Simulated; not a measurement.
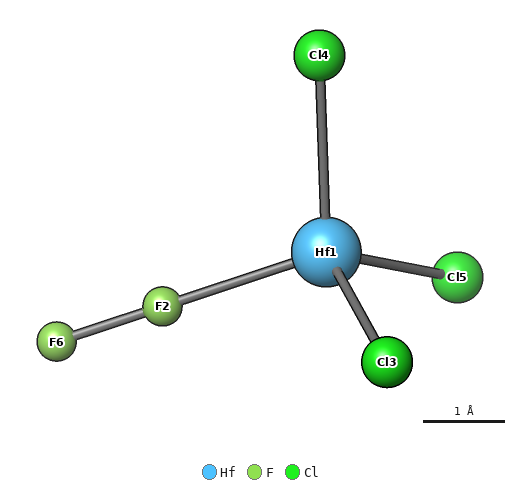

The input geometry (ball-and-stick view, seen at a tilt; atoms are numbered from 1 in the order of the input). Sticks mark near contacts. Bond lengths as drawn: Cl–Hf 2.52 Å, F–F 1.44 Å and F–Hf 2.23 Å.

# Geometry relaxation, with input and output: HfCl3F2

The run: geometry relaxation of HfCl3F2, multiplicity 2. Method and program: UKS B3LYP/def2-SVP.

The input holds or restrains some coordinates. It belongs to a series of runs on one base structure; here: pulled along the bonds that form and break, towards end B. Figures and captions count atoms from 1; the log counts them from 0 in places.

What the program printed
```
The last accepted step is kept in [file] (removed where the run ends without a failure and the disk answers)
Engine: dft, aarch64-unknown-linux-gnu
Functional definition: B3LYP
  parameter a0 = 0.2
  parameter ax = 0.72
  parameter ac = 0.81
  exchange = (1 - a0 - ax)*slater_x + ax*b88_x + a0*exact_x
  correlation = (1 - ac)*vwn_rpa_c + ac*lyp_c
1134 factors; integrals over basis functions are off by at most 3.4e-4 eV
mean field evaluation 1: about -44290.1524 eV, gradient 3.2e1 eV
mean field evaluation 2: about -43950.5263 eV, gradient 2.2e2 eV
mean field evaluation 4: about -44295.1524 eV, gradient 1.2e1 eV
mean field evaluation 8: about -44295.6302 eV, gradient 2.3e-1 eV
mean field evaluation 16: about -44295.6751 eV, gradient 2.5e-4 eV
mean field -44295.67507694 eV, -1627.8360343907 hartree, gradient 2.2e-5 eV, S^2 0.754592; 0 other end points of the search recorded, 0 dependent functions left out
the calculation of the forces begins
reference -44295.67540529 eV, -1627.8360464571 hartree; 41, 40 occupied and 73, 74 virtual orbitals, 1134 factors
relax step   1: F+E_penalty+E_count = -44295.67507694 eV  Δ(F+E_penalty+E_count) = +0.000e0 eV  max|allowed force component| = 1.383e1 eV/Å  E_restraint = 14.88750000 eV  max|allowed force component, restraints' pulls added| = 2.828e1 eV/Å  Δτ_max = 0.0000 Å  (37 SCF iters, accepted)
  distance F 1 - F 5 = 1.4400 Å
  distance Hf 0 - F 1 = 2.2300 Å
these checks for a lower state are left out or cut short: starts, cluster_reference, orbital_swaps, neighbouring_geometries, increment
1134 factors; integrals over basis functions are off by at most 4.2e-4 eV
mean field -44295.10219492 eV, -1627.8149813646 hartree, gradient 2.2e-5 eV, S^2 0.758038; 0 other end points of the search recorded, 0 dependent functions left out
the calculation of the forces begins
reference -44295.10252157 eV, -1627.8149933688 hartree; 41, 40 occupied and 73, 74 virtual orbitals, 1134 factors
relax step   2: F+E_penalty+E_count = -44295.10219492 eV  Δ(F+E_penalty+E_count) = +5.729e-1 eV  max|allowed force component| = 9.736e0 eV/Å  E_restraint = 7.31907564 eV  max|allowed force component, restraints' pulls added| = 1.926e1 eV/Å  Δτ_max = 0.1941 Å  (52 SCF iters, accepted)
  distance F 1 - F 5 = 1.3993 Å
  distance Hf 0 - F 1 = 2.5314 Å
these checks for a lower state are left out or cut short: starts, cluster_reference, orbital_swaps, neighbouring_geometries, increment
1134 factors; integrals over basis functions are off by at most 5.7e-4 eV
mean field evaluation 32: about -44293.0987 eV, gradient 4.7e1 eV
mean field -44294.32291308 eV, -1627.7863432854 hartree, gradient 2.1e-5 eV, S^2 0.752158; 0 other end points of the search recorded, 0 dependent functions left out
the calculation of the forces begins
reference -44294.32323674 eV, -1627.7863551795 hartree; 41, 40 occupied and 73, 74 virtual orbitals, 1134 factors
relax step   3: F+E_penalty+E_count = -44294.32291308 eV  Δ(F+E_penalty+E_count) = +7.793e-1 eV  max|allowed force component| = 7.756e0 eV/Å  E_restraint = 1.77242378 eV  max|allowed force component, restraints' pulls added| = 9.878e0 eV/Å  Δτ_max = 0.1950 Å  (49 SCF iters, accepted)
  distance F 1 - F 5 = 1.2937 Å
  distance Hf 0 - F 1 = 2.8725 Å
these checks for a lower state are left out or cut short: starts, cluster_reference, orbital_swaps, neighbouring_geometries, increment
1134 factors; integrals over basis functions are off by at most 5.2e-4 eV
mean field -44294.46649288 eV, -1627.7916197454 hartree, gradient 1.7e-5 eV, S^2 0.751674; 0 other end points of the search recorded, 0 dependent functions left out
the calculation of the forces begins
reference -44294.46681197 eV, -1627.7916314721 hartree; 41, 40 occupied and 73, 74 virtual orbitals, 1134 factors
relax step   4: F+E_penalty+E_count = -44294.46649288 eV  Δ(F+E_penalty+E_count) = -1.436e-1 eV  max|allowed force component| = 5.690e0 eV/Å  E_restraint = 0.42582473 eV  max|allowed force component, restraints' pulls added| = 1.090e0 eV/Å  Δτ_max = 0.1949 Å  (45 SCF iters, accepted)
  distance F 1 - F 5 = 1.3059 Å
  distance Hf 0 - F 1 = 3.1508 Å
these checks for a lower state are left out or cut short: starts, cluster_reference, orbital_swaps, neighbouring_geometries, increment
1134 factors; integrals over basis functions are off by at most 4.9e-4 eV
mean field -44294.53060982 eV, -1627.7939759997 hartree, gradient 2.0e-5 eV, S^2 0.751650; 0 other end points of the search recorded, 0 dependent functions left out
the calculation of the forces begins
reference -44294.53092679 eV, -1627.7939876481 hartree; 41, 40 occupied and 73, 74 virtual orbitals, 1134 factors
relax step   5: F+E_penalty+E_count = -44294.53060982 eV  Δ(F+E_penalty+E_count) = -6.412e-2 eV  max|allowed force component| = 5.126e0 eV/Å  E_restraint = 0.45515270 eV  max|allowed force component, restraints' pulls added| = 2.027e-1 eV/Å  Δτ_max = 0.0625 Å  (38 SCF iters, accepted)
  distance F 1 - F 5 = 1.3142 Å
  distance Hf 0 - F 1 = 3.1767 Å
these checks for a lower state are left out or cut short: starts, cluster_reference, orbital_swaps, neighbouring_geometries, increment
1134 factors; integrals over basis functions are off by at most 5.0e-4 eV
mean field evaluation 64: about -44294.5133 eV, gradient 1.0e-5 eV
mean field -44294.51330230 eV, -1627.7933399599 hartree, gradient 1.0e-5 eV, S^2 0.751603; 0 other end points of the search recorded, 0 dependent functions left out
the calculation of the forces begins
reference -44294.51361813 eV, -1627.7933515666 hartree; 41, 40 occupied and 73, 74 virtual orbitals, 1134 factors
relax step   6: F+E_penalty+E_count = -44294.51330230 eV  Δ(F+E_penalty+E_count) = +1.731e-2 eV  max|allowed force component| = 5.240e0 eV/Å  E_restraint = 0.43267999 eV  max|allowed force component, restraints' pulls added| = 1.222e-1 eV/Å  Δτ_max = 0.0376 Å  (39 SCF iters, accepted)
  distance F 1 - F 5 = 1.3098 Å
  distance Hf 0 - F 1 = 3.1792 Å
```

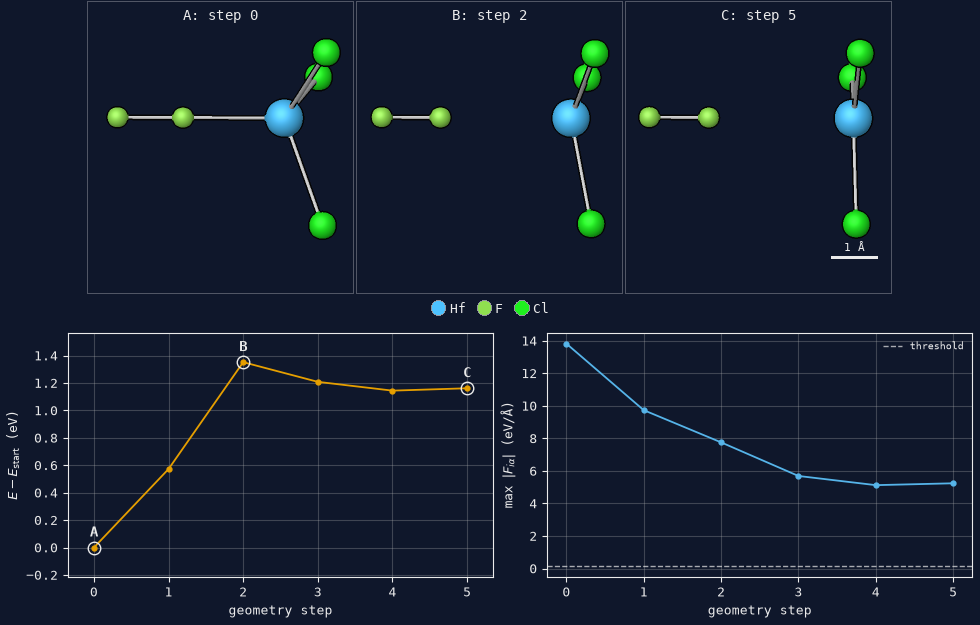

Frames of the restrained relaxation (ball-and-stick view, seen on its broad side) above the curves, on which the letters mark them (the first geometry is step 0 here and step 1 in the log).

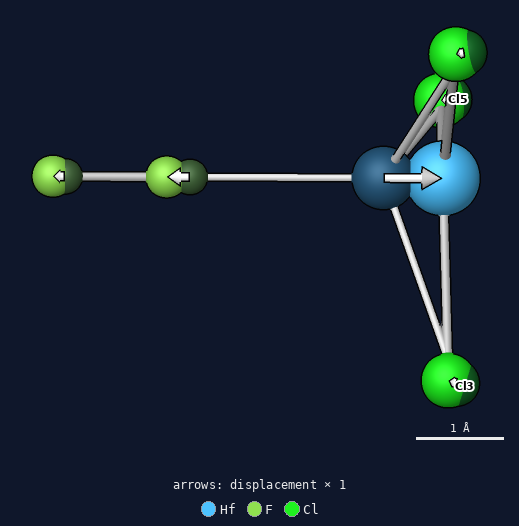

Start (faint) and end (solid) with the displacements as white arrows, at true length (ball-and-stick view, seen on its broad side). The two geometries are laid on each other by the best rigid fit. Over 5 geometry steps the energy rises by 1.162 eV. The largest force component goes from 14 to 5.2 eV/Å. The largest move after the best rigid fit is that of Hf1, 0.68 Å. Largest moves by element: Hf 0.68 Å, F 0.27 Å, Cl 0.10 Å. Among the contacts that change: Hf1–F2 2.230 → 3.179 Å, Hf1–Cl3 2.520 → 2.348 Å, F2–F6 1.440 → 1.310 Å. Bonds break: Hf1–F2 (2.23 → 3.18 Å). Among the angles that change: Cl3–Hf1–Cl4 109.5° → 119.9°. (Atoms are counted from 1 in the order of the input.)

```
1134 factors; integrals over basis functions are off by at most 5.0e-4 eV
mean field -44294.51330230 eV, -1627.7933399599 hartree, gradient 1.0e-5 eV, S^2 0.751603; 3 other end points of the search recorded, 0 dependent functions left out
the calculation of the forces begins
reference -44294.51361813 eV, -1627.7933515666 hartree; 41, 40 occupied and 73, 74 virtual orbitals, 1134 factors
Total energy: -44294.51361813 eV, -1627.7933515666 hartree
Atom 0 at     0.000354     0.000000    -0.682275 Å, force     0.002317     0.000000     0.050913 eV/Å
Atom 1 at     0.001225    -0.000000     2.496965 Å, force     0.008123    -0.000000    -5.240163 eV/Å
Atom 2 at     2.347786     0.000000    -0.746280 Å, force    -0.000002    -0.000000     0.010203 eV/Å
Atom 3 at    -1.172917     2.033150    -0.746405 Å, force    -0.001116     0.000640     0.010071 eV/Å
Atom 4 at    -1.172917    -2.033150    -0.746405 Å, force    -0.001116    -0.000640     0.010071 eV/Å
Atom 5 at    -0.000931     0.000000     3.806801 Å, force    -0.008207     0.000000     5.158906 eV/Å
Dipole moment:    -0.000286     0.000000     0.001222 e Å
```

Trajectory as extended XYZ (Å, eV, eV/Å), 6 frames, from step=1 to step=6
```
6
Properties=species:S:1:pos:R:3:forces:R:3 step=1 energy=-44295.67508
Hf    0.0000    0.0000    0.0000    0.0148   0.0000   0.2189
F     0.0000    0.0000    2.2300   -0.0007   0.0000 -13.8252
Cl    2.3764    0.0000   -0.8392   -2.2295   0.0000   0.8632
Cl   -1.1869    2.0563   -0.8392    1.1077  -1.9197   0.8596
Cl   -1.1869   -2.0563   -0.8392    1.1077   1.9197   0.8596
F     0.0000    0.0000    3.6700    0.0002   0.0000  11.0240
6
Properties=species:S:1:pos:R:3:forces:R:3 step=2 energy=-44295.10219
Hf    0.0001    0.0000   -0.1941    0.0173   0.0000   0.1957
F     0.0000    0.0000    2.3373   -0.0004   0.0000  -9.7359
Cl    2.3556    0.0000   -0.8325   -1.4671   0.0000   0.4769
Cl   -1.1766    2.0384   -0.8325    0.7249  -1.2565   0.4729
Cl   -1.1766   -2.0384   -0.8325    0.7249   1.2565   0.4729
F     0.0000    0.0000    3.7366    0.0003   0.0000   8.1175
6
Properties=species:S:1:pos:R:3:forces:R:3 step=3 energy=-44294.32291
Hf    0.0005    0.0000   -0.3891    0.0106   0.0000  -0.6543
F    -0.0001    0.0000    2.4834   -0.0002   0.0000  -7.7564
Cl    2.3402    0.0000   -0.8296   -0.5153   0.0000   0.2519
Cl   -1.1691    2.0254   -0.8297    0.2523  -0.4367   0.2499
Cl   -1.1691   -2.0254   -0.8297    0.2523   0.4367   0.2499
F     0.0000    0.0000    3.7772    0.0003   0.0000   7.6590
6
Properties=species:S:1:pos:R:3:forces:R:3 step=4 energy=-44294.46649
Hf    0.0009    0.0000   -0.5840   -0.0007   0.0000  -0.2133
F    -0.0002    0.0000    2.5667   -0.0009   0.0000  -5.6899
Cl    2.3506    0.0000   -0.8243   -0.2308   0.0000   0.1030
Cl   -1.1744    2.0347   -0.8244    0.1157  -0.1996   0.1030
Cl   -1.1744   -2.0347   -0.8244    0.1157   0.1996   0.1030
F     0.0000    0.0000    3.8727    0.0010   0.0000   5.5941
6
Properties=species:S:1:pos:R:3:forces:R:3 step=5 energy=-44294.53061
Hf    0.0007    0.0000   -0.6465   -0.0007   0.0000  -0.0036
F    -0.0001    0.0000    2.5302    0.0007   0.0000  -5.1259
Cl    2.3446    0.0000   -0.7820    0.0039   0.0000   0.0359
Cl   -1.1712    2.0298   -0.7818   -0.0017   0.0034   0.0357
Cl   -1.1712   -2.0298   -0.7818   -0.0017  -0.0034   0.0357
F    -0.0002    0.0000    3.8444   -0.0005   0.0000   5.0222
6
Properties=species:S:1:pos:R:3:forces:R:3 step=6 energy=-44294.51330
Hf    0.0004    0.0000   -0.6823    0.0023   0.0000   0.0509
F     0.0012    0.0000    2.4970    0.0081   0.0000  -5.2402
Cl    2.3478    0.0000   -0.7463    0.0000   0.0000   0.0102
Cl   -1.1729    2.0332   -0.7464   -0.0011   0.0006   0.0101
Cl   -1.1729   -2.0332   -0.7464   -0.0011  -0.0006   0.0101
F    -0.0009    0.0000    3.8068   -0.0082   0.0000   5.1589
```

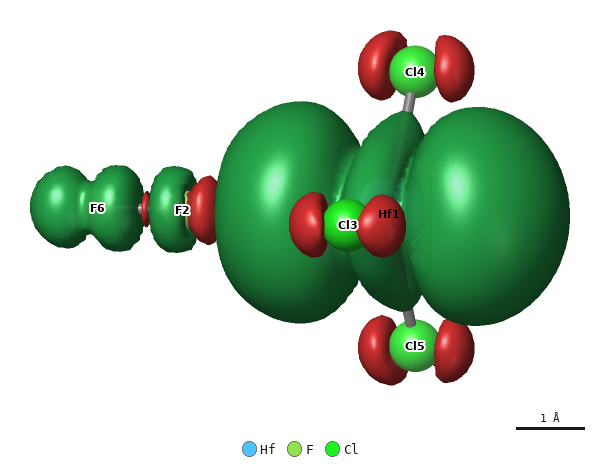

Isosurfaces of the spin density (α minus β) at +0.004 (green) and −0.004 e/Å³ (red), seen at a tilt. The unpaired spin (1 electron) lies mostly on Hf1 (about 0.9), in electrons by Hirshfeld's partition.

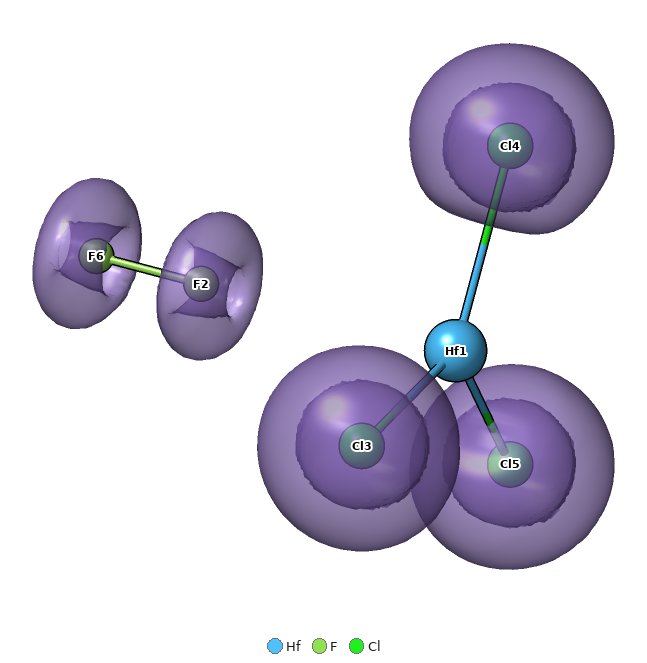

Isosurface of the electron localisation function at 0.8 (purple), seen at a tilt. Core shells and regions of very low density are left out. Values along some short contacts: Hf1···F2 (3.18 Å): the ELF is only about 0.05 between them. F–F (1.31 Å): the ELF peaks at about 0.70 between the atoms.

This output came from the following input.

Input file
```yaml
crystal:
  periodic: [false, false, false]
  atoms:
    - { symbol: Hf, position_ang: [0.0, 0.0, 0.0] }
    - { symbol: F, position_ang: [0.0, 0.0, 2.23] }
    - { symbol: Cl, position_ang: [2.3764, 0.0, -0.8392] }
    - { symbol: Cl, position_ang: [-1.1869, 2.0563, -0.8392] }
    - { symbol: Cl, position_ang: [-1.1869, -2.0563, -0.8392] }
    - { symbol: F, position_ang: [0.0, 0.0, 3.67] }
magnetization:
  spin_polarized: true
  initial_magnetization: 1
basis:
  gaussian: { orbitals: def2-SVP }
hamiltonian:
  xc: b3lyp
relax:
  f_tol: 0.15
  max_steps: 25
  restrain:
    - { distance: [1, 5], at: 1.14, k: 30.0 }
    - { distance: [0, 1], at: 3.18, k: 30.0 }
output:
  orbitals: {}
```

Launch command:
```bash
dft run input.yaml --threads 4 --pin off --max-ram 5120MiB --backend cpu --events-out ev --progress --plain --runs-dir out
```

Summary

- outcome: converged under the restraints of the input
- total energy: −44294.5136 eV
- mean-field energy: −44294.5136 eV
- ⟨S²⟩: 0.752
- largest force (length of the vector) at the end, held atoms and coordinates included: 5.240 eV/Å
- hardware: 4 threads of Arm Neoverse V1, 24 GiB of memory available, shared host
- wall time: 28 s (CPU time 1.8 min)
- peak memory: 0.44 GiB
